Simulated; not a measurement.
# The stack of blue phosphorene under 1T-ZrO2, shifted by a third of the diagonal between two gates

Aim: screening and gap of the neutral stack of blue phosphorene under 1T-ZrO2, shifted by a third of the diagonal between oppositely charged gates.

Main program and level: unnamed code; plane-wave DFT, LDA, built-in PAW, in the first sound run; inputs show where later runs differ.

## (1) Set-up

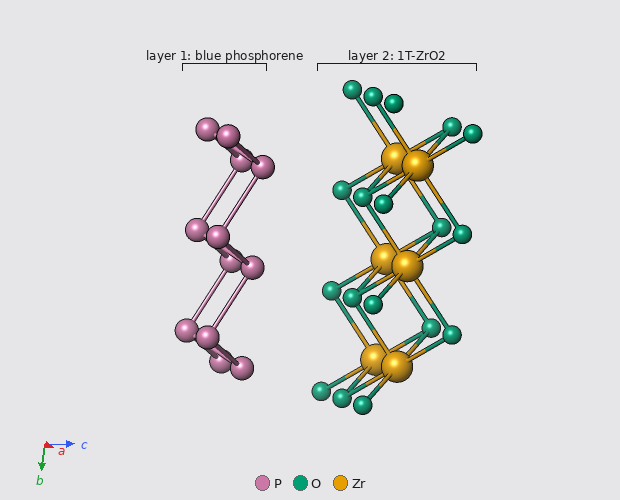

The cell as given, from the side, with the c axis across the page (phosphorus pink, oxygen teal, zirconium orange). 2×3×1 cells are drawn. Bonds to atoms that aren't drawn are left out. Some periodic images of atoms are drawn too.

The cell holds 5 atoms: 2 P, 2 O and 1 Zr. Its edges and angles: a = 3.275 Å, b = 3.275 Å, c = 44.556 Å, α = 90.0°, β = 90.0°, γ = 120.0°. Regions: layer 1: blue phosphorene, 2 atoms (2 P); layer 2: 1T-ZrO2, 3 atoms (2 O and 1 Zr). Vacuum lies along c.

Coordinates:

```cif
data_structure
_symmetry_space_group_name_H-M 'P 1'
_symmetry_Int_Tables_number 1
_cell_length_a 3.2750
_cell_length_b 3.2750
_cell_length_c 44.5564
_cell_angle_alpha 90.000
_cell_angle_beta 90.000
_cell_angle_gamma 120.000
_cell_volume 413.87
loop_
_atom_site_label
_atom_site_type_symbol
_atom_site_fract_x
_atom_site_fract_y
_atom_site_fract_z
_atom_site_occupancy
P1 P 0.66667 0.33333 0.42418 1
P2 P 0.33333 0.66667 0.45201 1
O3 O 0.00000 0.00000 0.52046 1
Zr4 Zr 0.33333 0.66667 0.54814 1
O5 O 0.66667 0.33333 0.57582 1
```

## (2) Relaxation

The starting cell is a guess, so the in-plane lattice and the atoms are relaxed first, with the slab cut off from its images along the normal.

Contents of input.yaml:

```yaml
crystal:
  lattice:
    - [3.275, 0.0, 0.0]
    - [-1.6375, 2.8362331974, 0.0]
    - [0.0, 0.0, 44.5563535856]
  atoms:
    - { symbol: P, position: [0.6666666667, 0.3333333333, 0.4241819287] }
    - { symbol: P, position: [0.3333333333, 0.6666666667, 0.4520118542] }
    - { symbol: O, position: [0.0, 0.0, 0.5204644935] }
    - { symbol: Zr, position: [0.3333333333, 0.6666666667, 0.5481412824] }
    - { symbol: O, position: [0.6666666667, 0.3333333333, 0.5758180713] }
  periodic: [true, true, false]
kpoints:
  mp_grid: { grid: [12, 12, 1] }
hamiltonian:
  xc: lda
scf:
  occupations: { method: fermi_dirac, width: 0.05 }
  convergence: { dr2_threshold: 1.0e-09 }
relax:
  f_tol: 0.004
  max_steps: 90
  cell: {}
output:
  write_potential: true
  write_density: true
  volumetric_format: npy
```

Run with:

```sh
$ dft run input.yaml --threads 4 --pin off --max-ram 6144MiB --backend cpu --events-out ev --progress --plain --runs-dir out
```

Numbers of over 12 decimals in the logs are rounded to 6 here.

The program printed:

```text
Warning: relax.cell: scf.convergence.dr2_threshold = 1e-9 eV is looser than the 1.78078288134e-10 eV advised for a relaxation that steers and ends on the stress (1e-10 eV for each atom of the cell: 5, times the square of relax.cell.stress_2d_tol = 0.05 N/m over 16.8 Å (the atoms' height at the walk's start and 5 Å past either face), 2.984e-2 GPa, over a crystal's default 0.05). What an SCF threshold leaves in a stress goes as its square root, and in the free energy as the threshold itself, and one threshold admits the most on a small cell: [figures from the program's tests cut] Set scf.convergence.dr2_threshold to 1.78078288134e-10 eV or tighter. [rest of the remark cut]
Engine: dft, aarch64-unknown-linux-gnu
Pseudopotentials: kind: paw
Pseudopotential: P, paw, valence charge 5, recommended cutoff 420 eV (normal), P.paw
Pseudopotential: O, paw, valence charge 6, recommended cutoff 420 eV (normal), O.paw
Pseudopotential: Zr, paw, valence charge 12, recommended cutoff 420 eV (normal), Zr.paw
Functional definition: SPW92
  exchange = slater_x
  correlation = pw_c
Crystal: 5 atoms, lattice volume = 413.869 Å³
Basis set: ecut = 420 eV, 8225 PW (Γ)
Bands: 22, of which v1, the nominal top of the filled ones, is band 17 counted from 1 (16 counted from 0)
Symmetry: 6 space group operations
Space group: P3m1 (ITA 156), of the structure as read, at distance tolerance 7.5e-5 Å
k-points: 19 of 144 (time reversal used)
Non-local potential: P, projectors of the file, l = 0: 2, l = 1: 2, l = 2: 2
Non-local potential: O, projectors of the file, l = 0: 2, l = 1: 2, l = 2: 1
Non-local potential: Zr, projectors of the file, l = 0: 3, l = 1: 2, l = 2: 2, l = 3: 2
PAW form: soft (Blöchl's): semilocal exchange-correlation on the pseudo side does not see the compensation charge
PAW frozen core: P, regenerated for the run's functional, and the local potential with it (the file was generated under x = pbe(κ = 0.804, μ = 0.219515), c = pbe(β = 0.066725))
PAW frozen core: O, regenerated for the run's functional, and the local potential with it (the file was generated under x = pbe(κ = 0.804, μ = 0.219515), c = pbe(β = 0.066725))
PAW frozen core: Zr, regenerated for the run's functional, and the local potential with it (the file was generated under x = pbe(κ = 0.804, μ = 0.219515), c = pbe(β = 0.066725))
PAW one-centre angular grid: P, 110 points (default); XC on 64 Gauss nodes
PAW one-centre angular grid: O, 110 points (default); XC on 64 Gauss nodes
PAW one-centre angular grid: Zr, 590 points (default); XC on 64 Gauss nodes
Initial density: superposition of atomic densities (neutral atoms: chi_scale 0, normalization atom), corrected by the library's trained network
Initial wavefunctions: pseudopotential atomic-orbital guess
Functional: x = slater, c = lda
SCF iter   1: F=—  HF=-6643.092178 eV  |F-HF|=—  |Δ(HF+E_count)|=         —  Δρ=7.31e-3  dr2=5.39e-1  ethr=1.77e-3  ⟨swp⟩=13.4  Hψ=3694  notcnv=0
preconditioner: auto → Resta (q_TF=auto, 1.799 Å⁻¹)  ε∞=2.1  [insulator: Δε(μ)=1.625 eV  Ē_g=9.020 eV  σ=0.050 eV  W_gap=1.00  n_scr=24 (ndim 8)  ℏωp=9.3 eV  f_vac=0.766  D(μ)=0.00/eV (n_scr^D=0)  ε∞_Penn≈2.1  vacuum switching on, ρ_ref=5.9e-3 e/Å³]
SCF iter   2: F=—  HF=-6643.033410 eV  |F-HF|=—  |Δ(HF+E_count)|=   5.88e-2  Δρ=7.52e-3  dr2=4.01e-1  ethr=1.59e-3  ⟨swp⟩=3.7  Hψ=921  notcnv=0  defer=13
SCF iter   3: F=—  HF=-6642.971164 eV  |F-HF|=—  |Δ(HF+E_count)|=   6.22e-2  Δρ=1.62e-3  dr2=3.74e-2  ethr=1.18e-3  ⟨swp⟩=3.5  Hψ=984  notcnv=0  defer=2
SCF iter   4: F=—  HF=-6642.966512 eV  |F-HF|=—  |Δ(HF+E_count)|=   4.65e-3  Δρ=2.00e-3  dr2=3.23e-2  ethr=1.10e-4  ⟨swp⟩=4.8  Hψ=1107  notcnv=0  defer=2
SCF iter   5: F=—  HF=-6642.961922 eV  |F-HF|=—  |Δ(HF+E_count)|=   4.59e-3  Δρ=4.65e-4  dr2=1.43e-3  ethr=9.51e-5  ⟨swp⟩=2.2  Hψ=668  notcnv=0  defer=1
SCF iter   6: F=—  HF=-6642.962385 eV  |F-HF|=—  |Δ(HF+E_count)|=   4.63e-4  Δρ=6.04e-4  dr2=2.66e-3  ethr=4.21e-6  ⟨swp⟩=3.2  Hψ=894  notcnv=0  defer=1
SCF iter   7: F=—  HF=-6642.962026 eV  |F-HF|=—  |Δ(HF+E_count)|=   3.58e-4  Δρ=3.01e-4  dr2=3.34e-4  ethr=4.21e-6  ⟨swp⟩=2.5  Hψ=623  notcnv=0  defer=1
SCF iter   8: F=—  HF=-6642.961985 eV  |F-HF|=—  |Δ(HF+E_count)|=   4.11e-5  Δρ=3.87e-5  dr2=9.04e-6  ethr=9.82e-7  ⟨swp⟩=2.9  Hψ=767  notcnv=0  defer=1
SCF iter   9: F=—  HF=-6642.961989 eV  |F-HF|=—  |Δ(HF+E_count)|=   3.57e-6  Δρ=1.93e-5  dr2=3.75e-6  ethr=2.66e-8  ⟨swp⟩=3.7  Hψ=901  notcnv=0  defer=1
SCF iter  10: F=—  HF=-6642.961984 eV  |F-HF|=—  |Δ(HF+E_count)|=   5.02e-6  Δρ=2.86e-6  dr2=4.93e-8  ethr=1.10e-8  ⟨swp⟩=2.9  Hψ=716  notcnv=0  defer=1
SCF iter  11: F=—  HF=-6642.961848 eV  |F-HF|=—  |Δ(HF+E_count)|=   1.36e-4  Δρ=1.24e-6  dr2=4.41e-9  ethr=1.45e-10  ⟨swp⟩=3.7  Hψ=1033  notcnv=0  defer=1
SCF iter  12: F=—  HF=-6642.961848 eV  |F-HF|=—  |Δ(HF+E_count)|=   1.11e-9  Δρ=7.05e-7  dr2=2.85e-9  ethr=2.94e-12  ⟨swp⟩=12.7  Hψ=3573  notcnv=0
SCF iter  13: F=-6642.961848 eV  HF=-6642.961848 eV  |F-HF|=4.78e-10  |Δ(HF+E_count)|=  2.46e-10  Δρ=2.79e-7  dr2=5.69e-10  ethr=2.94e-12  ⟨swp⟩=8.9  Hψ=3159  notcnv=0
SCF 1 converged in 13 iterations: F = -6642.961848 eV  dr2 = 5.69e-10
  greatest PAW one-centre occupation: 0.997 electrons in one spin orbital (limit 2), on the Zr atom at site 3 (counted from 0), in its partial waves of l = 0
relax step   1: F+E_penalty+E_count = -6642.96184751 eV  Δ(F+E_penalty+E_count) = +0.000e0 eV  max|allowed force component| = 4.274e0 eV/Å  Δτ_max = 0.0000 Å  P = -12.367 N/m  Ω = 413.869 Å³  fix = [c, alpha, beta]  reactions: c +0.000 N/m  (13 SCF iters, accepted)
Crystal: 5 atoms, lattice volume = 410.291 Å³
Basis set: ecut = 420 eV, 8177 PW (Γ)
Initial density: handed on by an earlier stage of this run
Initial wavefunctions: those handed on with the density
iter 1 solved again at ethr=1.33e-3 eV; its pass at ethr=3.10e-3 eV (dr2=4.51e-1 eV) is discarded
SCF iter   1: F=—  HF=-6644.374701 eV  |F-HF|=—  |Δ(HF+E_count)|=         —  Δρ=9.45e-3  dr2=4.60e-1  ethr=1.33e-3  ⟨swp⟩=1.9  Hψ=4015  notcnv=0
preconditioner: auto → Resta (q_TF=auto, 1.801 Å⁻¹)  ε∞=1.9  [insulator: Δε(μ)=1.143 eV  Ē_g=9.691 eV  σ=0.050 eV  W_gap=1.00  n_scr=24 (ndim 8)  ℏωp=9.3 eV  f_vac=0.767  D(μ)=0.00/eV (n_scr^D=0)  ε∞_Penn≈1.9  vacuum switching on, ρ_ref=6.8e-3 e/Å³]
SCF iter   2: F=—  HF=-6644.209342 eV  |F-HF|=—  |Δ(HF+E_count)|=   1.65e-1  Δρ=3.14e-3  dr2=6.44e-2  ethr=1.33e-3  ⟨swp⟩=2.8  Hψ=924  notcnv=0
SCF iter   3: F=—  HF=-6644.197646 eV  |F-HF|=—  |Δ(HF+E_count)|=   1.17e-2  Δρ=2.92e-3  dr2=3.38e-2  ethr=1.89e-4  ⟨swp⟩=3.6  Hψ=1133  notcnv=0  defer=1
[...]
SCF iter  11: F=-6644.380462 eV  HF=-6644.380462 eV  |F-HF|=2.27e-10  |Δ(HF+E_count)|=  2.16e-10  Δρ=3.60e-7  dr2=3.99e-10  ethr=2.94e-12  ⟨swp⟩=13.3  Hψ=3742  notcnv=0
SCF 3 converged in 11 iterations: F = -6644.380462 eV  dr2 = 3.99e-10
relax step   3: F+E_penalty+E_count = -6644.38046249 eV  Δ(F+E_penalty+E_count) = -1.904e-1 eV  max|allowed force component| = 7.270e-1 eV/Å  Δτ_max = 0.1910 Å  P = +4.128 N/m  Ω = 396.329 Å³  energy of the carried Pulay correction = +9.397e-3 eV  fix = [c, alpha, beta]  reactions: c +0.000 N/m  (11 SCF iters, accepted)
[...]
relax step   4: F+E_penalty+E_count = -6644.42785309 eV  Δ(F+E_penalty+E_count) = -4.739e-2 eV  max|allowed force component| = 7.723e-2 eV/Å  Δτ_max = 0.1947 Å  P = -0.174 N/m  Ω = 403.602 Å³  energy of the carried Pulay correction = +5.452e-3 eV  fix = [c, alpha, beta]  reactions: c -0.000 N/m  (12 SCF iters, accepted)
[...]
relax step   5: F+E_penalty+E_count = -6644.42810139 eV  Δ(F+E_penalty+E_count) = -2.483e-4 eV  max|allowed force component| = 8.378e-2 eV/Å  Δτ_max = 0.1191 Å  P = +0.430 N/m  Ω = 403.517 Å³  energy of the carried Pulay correction = +5.497e-3 eV  fix = [c, alpha, beta]  reactions: c +0.000 N/m  (11 SCF iters, accepted)
[...]
relax step   6: F+E_penalty+E_count = -6644.42930192 eV  Δ(F+E_penalty+E_count) = -1.201e-3 eV  max|allowed force component| = 1.940e-2 eV/Å  Δτ_max = 0.0554 Å  P = +0.029 N/m  Ω = 404.231 Å³  energy of the carried Pulay correction = +5.113e-3 eV  fix = [c, alpha, beta]  reactions: c +0.000 N/m  (11 SCF iters, accepted)
[...]
relax step   7: F+E_penalty+E_count = -6644.42930105 eV  Δ(F+E_penalty+E_count) = +8.706e-7 eV  max|allowed force component| = 2.694e-3 eV/Å  Δτ_max = 0.0047 Å  P = +0.009 N/m  Ω = 404.270 Å³  energy of the carried Pulay correction = +5.092e-3 eV  fix = [c, alpha, beta]  reactions: c +0.000 N/m  (9 SCF iters, accepted)
[...]
relax step   8: F+E_penalty+E_count = -6644.42495461 eV  Δ(F+E_penalty+E_count) = +4.346e-3 eV  max|allowed force component| = 2.857e-3 eV/Å  Δτ_max = 0.0000 Å  P = -0.085 N/m  Ω = 404.270 Å³  fix = [c, alpha, beta]  reactions: c -0.000 N/m  stress off target by 8.50e-2 N/m on what of the cell is left free  SCF on the basis re-selected at this cell (its energy is not comparable with the rows above)  (7 SCF iters)
[...]
relax step   9: F+E_penalty+E_count = -6644.42508770 eV  Δ(F+E_penalty+E_count) = -1.331e-4 eV  max|allowed force component| = 1.162e-3 eV/Å  Δτ_max = 0.0017 Å  P = -0.011 N/m  Ω = 404.051 Å³  energy of the carried Pulay correction = +1.173e-4 eV  fix = [c, alpha, beta]  reactions: c -0.000 N/m  (7 SCF iters, accepted)
iter 1 solved again at ethr=1.68e-7 eV; its pass at ethr=3.10e-3 eV (dr2=5.71e-5 eV) is discarded
SCF iter   1: F=—  HF=-6644.425084 eV  |F-HF|=—  |Δ(HF+E_count)|=         —  Δρ=2.32e-6  dr2=4.49e-9  ethr=1.68e-7  ⟨swp⟩=6.5  Hψ=5946  notcnv=0
eigensolver tolerance schedule: the retry pair's looser diagonalisation over-reported the residual by 12737.26 of it (diagonalisation noise at 2.23 of the residual, at the tolerance the schedule requests for it); recorded, not acted on — ethr = c·dr2/N_el stays at c = 1.0e-1
preconditioner: auto → Resta (q_TF=auto, 1.806 Å⁻¹)  ε∞=1.9  [insulator: Δε(μ)=1.831 eV  Ē_g=9.977 eV  σ=0.050 eV  W_gap=1.00  n_scr=24 (ndim 8)  ℏωp=9.4 eV  f_vac=0.783  D(μ)=0.00/eV (n_scr^D=0)  ε∞_Penn≈1.9  vacuum switching on, ρ_ref=7.2e-3 e/Å³]
SCF iter   2: F=—  HF=-6644.424949 eV  |F-HF|=—  |Δ(HF+E_count)|=   1.35e-4  Δρ=1.11e-6  dr2=2.65e-9  ethr=1.32e-11  ⟨swp⟩=6.4  Hψ=1775  notcnv=0
SCF iter   3: F=-6644.424949 eV  HF=-6644.424949 eV  |F-HF|=2.23e-10  |Δ(HF+E_count)|=  2.11e-10  Δρ=6.17e-7  dr2=4.69e-10  ethr=2.94e-12  ⟨swp⟩=15.8  Hψ=4247  notcnv=0
SCF 10 converged in 3 iterations: F = -6644.424949 eV  dr2 = 4.69e-10
relax step  10: F+E_penalty+E_count = -6644.42494858 eV  Δ(F+E_penalty+E_count) = +1.391e-4 eV  max|allowed force component| = 1.202e-3 eV/Å  Δτ_max = 0.0000 Å  P = -0.013 N/m  Ω = 404.051 Å³  fix = [c, alpha, beta]  reactions: c -0.000 N/m  stress off target by 1.27e-2 N/m on what of the cell is left free  SCF on the basis re-selected at this cell (its energy is not comparable with the rows above)  (3 SCF iters)
basis re-selected at this cell: Δ(F+E_penalty+E_count) = +1.391e-4 eV, ΔP = -0.001 N/m vs the last step (what re-selecting the basis moved, of the pressure what is left beyond the Pulay correction that the steps carried, after the strain that the cell walked since its last selection, with what the two solves' SCF thresholds leave and, on support functions, any second-order correction that the steps lacked; it is no m [...]
WARN: The output density's exchange-correlation potential varies sharply where the density is thin. Do not read a vacuum level from v_tot or v_xc, or from such a field of the output density. On a cell that repeats whose density bears no net charge and no dipole along the vacuum's axis use v_es (v_loc + v_h of the components); under efield.dipole_correction with no amplitude use v_es + v_field, which holds any externa [...]
SCF converged after 3 iterations
Free energy (F): -6644.424949 eV
Harris-Foulkes:  -6644.424949 eV  (|F-HF|=2.23e-10)
Internal energy: -6644.424949 eV  (E = F + TS)
E sigma→0 (E₀):  -6644.424949 eV
Fermi energy:    -5.387985 eV
--- Per-component energies (eV) ---
  E_band       = -639.836106
  E_kinetic    = 826.800620
  E_local      = -102847.931025  (includes V_loc(G=0)·N_el)
  E_nonlocal   = 250.226383
  E_hartree    = 50901.743978
  E_xc         = -429.089091
  E_vxc        = -500.448686  (∫ρ·V_xc dr)
  E_paw        = -4222.275895  (= ΣΔE_a)
  E_vpaw       = -171.975881  (= ΣTr[D̂ρ^β])
  E_aug_tail   = 0.005093  (compensation charges beyond the density's cutoff)
  E_ewald      = 48875.296042
  E_core_change = 0.798947  (= ΣΔE_core)
  E_smearing   = -0.000000  (= −TS)
  E_closure    = -0.000000  (closes the sum)
  Σ components = -6644.424949   (vs F -6644.424949, Δ=0.00e0)
--- Forces (eV/Å), atoms counted from 1 ---
  atom   1  P      0.00000000     0.00000000     0.00007689
  atom   2  P      0.00000000    -0.00000000     0.00012596
  atom   3  O      0.00000000     0.00000000    -0.00111325
  atom   4  Zr     0.00000000    -0.00000000     0.00036039
  atom   5  O      0.00000000    -0.00000000     0.00099582
  max |Σ_I F_I| component: 4.46e-4 eV/Å
--- 2D stress c σ (N/m, compression-positive) ---
       -0.012703      -0.000000      -0.000000
       -0.000000      -0.012703      -0.000000
       -0.000000      -0.000000      -0.000000
  P = ½ c Tr σ = -0.0127 N/m
--- Band table (eV; the first three rows and the last of 19) ---
  k-point 0: bands = [... 13 lower, -8.3624, -6.5909, -6.4682, -6.4682, -3.5556, -3.5556, -2.4287, -2.4148, ... 1 higher]
  k-point 1: bands = [... 13 lower, -8.4630, -7.3824, -6.7299, -6.5313, -3.5090, -3.3911, -2.7344, -2.0840, ... 1 higher]
  k-point 2: bands = [... 13 lower, -8.6953, -8.5458, -7.2901, -6.4065, -3.4460, -3.4129, -2.9812, -2.0354, ... 1 higher]
  k-point 18: bands = [... 13 lower, -9.2439, -8.7885, -8.1175, -8.0346, -4.2894, -3.6810, -2.2116, -2.1565, ... 1 higher]
  the weakly bound empty levels are not read free of the cell's end (no_gap_told)
--- Relaxed structure (8 steps of the walk, 8 accepted, 2 SCFs on fresh bases) ---
  F+E_penalty+E_count = -6644.42494858 eV   max|allowed force component| = 1.202e-3 eV/Å   (the final SCF, on the basis selected at the relaxed cell)
  cell:  # Å, volume = 404.0512 Å³
    - [3.235922, -2.8923290643997852e-18, 0]
    - [-1.617961, 2.802391, 0]
    - [0, 0, 44.5563535856]
  atoms:
    - { symbol: P, position: [0.666667, 0.333333, 0.432281] }
    - { symbol: P, position: [0.333333, 0.666667, 0.459956] }
    - { symbol: O, position: [0, 0, 0.521694] }
    - { symbol: Zr, position: [0.333333, 0.666667, 0.542742] }
    - { symbol: O, position: [0.666667, 0.333333, 0.563945] }
```

The job ended after 54 s (4 threads of Arm Neoverse V1, shared host; peak memory 0.68 GiB).

Relaxation path:

```tsv
step	energy less that of the first step (eV)	largest force component (eV/Å)	volume (Å³)
1	0.0000	4.2738	413.87
2	-1.2282	1.7490	410.29
3	-1.4186	0.7270	396.33
4	-1.4660	0.0772	403.60
5	-1.4663	0.0838	403.52
6	-1.4675	0.0194	404.23
7	-1.4675	0.0027	404.27
8*	-1.4631	0.0029	404.27
9	-1.4632	0.0012	404.05
10*	-1.4631	0.0012	404.05
```

Relaxation steps marked * repeat the geometry before them on a plane-wave basis chosen anew for their cell, so energy and pressure can jump there.

The run keeps the 6 symmetry operations that it works with, so distortions that break them were not tested.

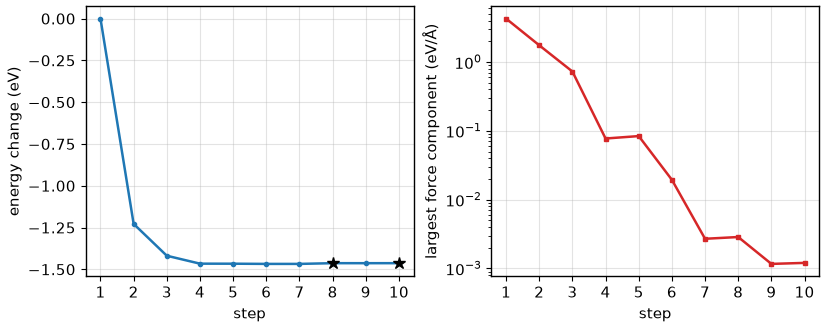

Energy and largest force along the relaxation. Stars mark steps on a basis chosen anew.

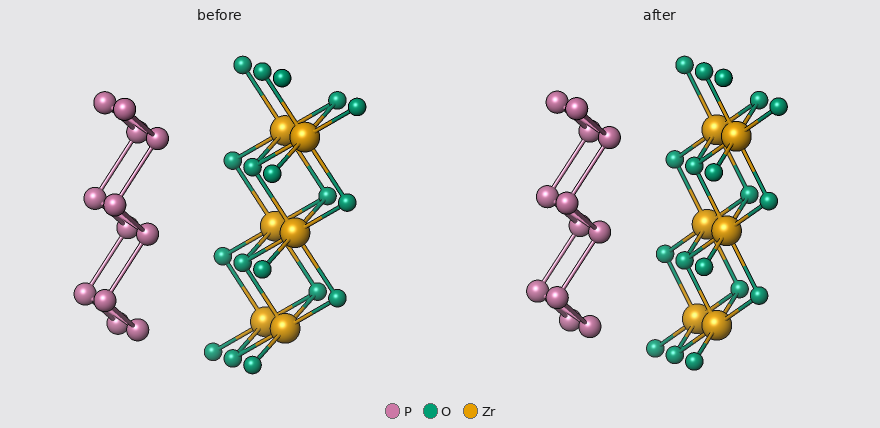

Before and after, at one scale. Bonds to atoms that aren't drawn are left out.

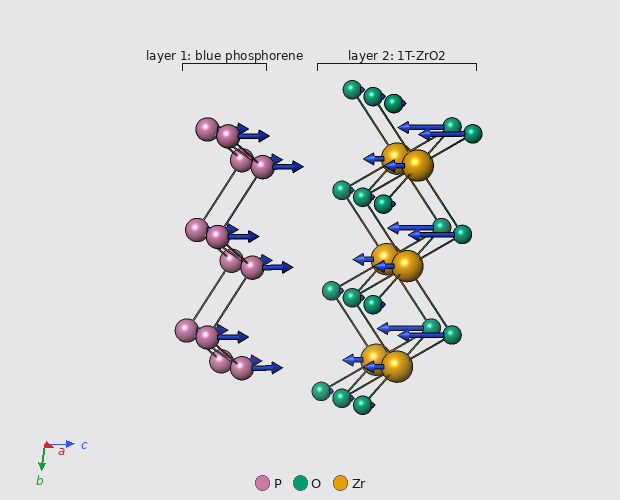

Displacements in the relaxation, exaggerated, measured against the changing cell; the longest in the cell stands for 0.53 Å. Bonds to atoms that aren't drawn are left out. 2×3×1 cells are drawn. Some periodic images of atoms are drawn too.

```tsv
cell as run	before	after	change
a (Å)	3.275	3.236	-1.2 %
b (Å)	3.275	3.236	-1.2 %
```

The atoms that moved most (Å, along periodic axes as changes of fractional coordinates times the final cell, across vacuum about the mean position):

```tsv
atom	dx	dy	dz	length
O5	0.000	0.000	-0.529	0.529
P1	0.000	0.000	0.361	0.361
P2	0.000	0.000	0.354	0.354
Zr4	0.000	0.000	-0.241	0.241
O3	0.000	0.000	0.055	0.055
```

Final coordinates:

```xyz
5
Lattice="3.2359 0.0000 0.0000 -1.6180 2.8024 0.0000 0.0000 0.0000 44.5564" Properties=species:S:1:pos:R:3
P     1.6180    0.9341   19.2609
P     0.0000    1.8683   20.4940
O     0.0000    0.0000   23.2448
Zr    0.0000    1.8683   24.1826
O     1.6180    0.9341   25.1273
```

The lattice constant a goes from 3.275 to 3.236 Å.

(Part 1 of 4 ends here.)

[Logs are printed without paths, hosts, clocks, repeated set-up lines and the standing remarks that a program may print on its own settings, such as how far it seeks lower states.]

[Hosts, paths, dates, database ids (printed as entryN), source tags and the programs' standing remarks are cut or masked in the printed files.]

[Maps of the electrostatic potential energy from the program leave out the sawtooth potential of an applied field or a dipole correction, so their vacuum need not be flat; planar profiles and work functions include it.]
